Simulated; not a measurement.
# Bridging oxygens in 55SiO₂–45BaO (mol %) glass

A 55SiO₂–45BaO (mol %) glass at 4.00 g/cm³. The cell comes from a melt at 4000 K, run with the pair potential of Pedone and co-workers (2006) and cooled to 300 K at 100 K/ps. After that the atoms were relaxed with PBE in the fixed cell.

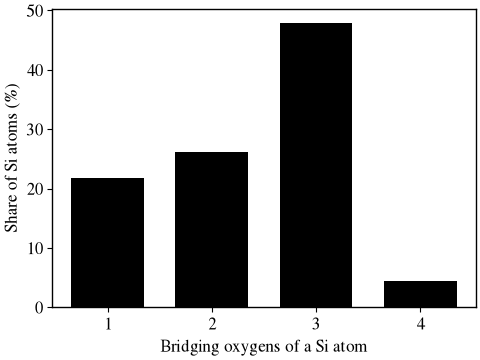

All 23 Si atoms have four oxygen neighbours. Bonds to Ba aren't counted here. An oxygen bridges where it is bound to two or more Si atoms: 27 of the 65 oxygens do, 38 hang on one such atom. On average a Si atom has 2.35 bridging oxygens. The composition alone fixes this mean: with 65 oxygens for 23 fourfold Si atoms and no oxygen left over, it has to be 8 − 2 × 65/23 = 2.35. The spread about it is the melt's doing. Neighbouring units (each a Si atom with its oxygens) share one corner each, never an edge.

Unless a measurement is named, the values are calculated.

Run time: 3.6 min on 4 threads of Arm Neoverse V2, shared host (relaxation of atoms, PBE, Ba19Si23O65, 107 atoms, k-mesh 1×1×1, cutoff 420 eV).
